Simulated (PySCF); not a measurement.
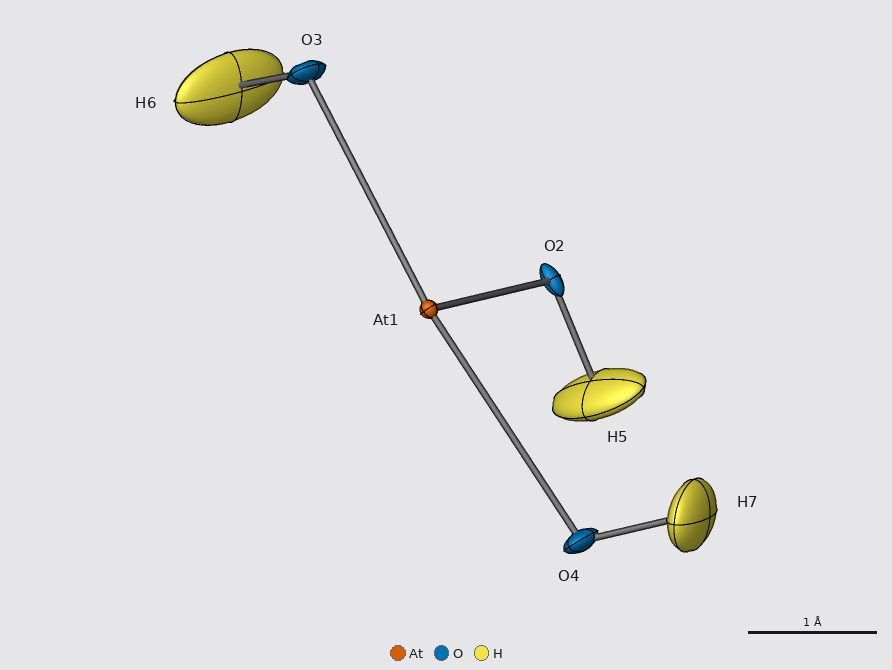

Displacement ellipsoids at the 50 % level, from the internal vibrations of the free molecule (harmonic, no overall translation or rotation; no half-axis is drawn under 0.075 Å). Vibrations computed with RKS-based PBE0, At def2-SVP with ECP60, O def2-SVP, H def2-SVP; scalar-relativistic core potentials; density fitting (PySCF 2.14.0). Temperature: 400 K.

Which atom moves most?

Answer. H6, with U_eq = 0.0597 Å².

Does H6 move more along its bond or across it?

Answer. Across it: the root-mean-square amplitude is 0.110 Å along the bond and up to 0.369 Å across, since bending and torsion are softer than stretching.

List U_eq and the three principal root-mean-square amplitudes for each kind of atom.

```csv
atom,U_eq (Å²),rms amplitudes (Å)
At1,0.00017,"0.008, 0.013, 0.017"
O2,0.0042,"0.036, 0.050, 0.094"
O3,0.0082,"0.049, 0.093, 0.117"
O4,0.0082,"0.051, 0.091, 0.118"
H5,0.0419,"0.092, 0.172, 0.296"
H6,0.0597,"0.095, 0.184, 0.369"
H7,0.0408,"0.096, 0.184, 0.282"
```

Run time: the PySCF run behind this (7 atoms in its input) took 80 s of wall time on 4 threads (processor not recorded).
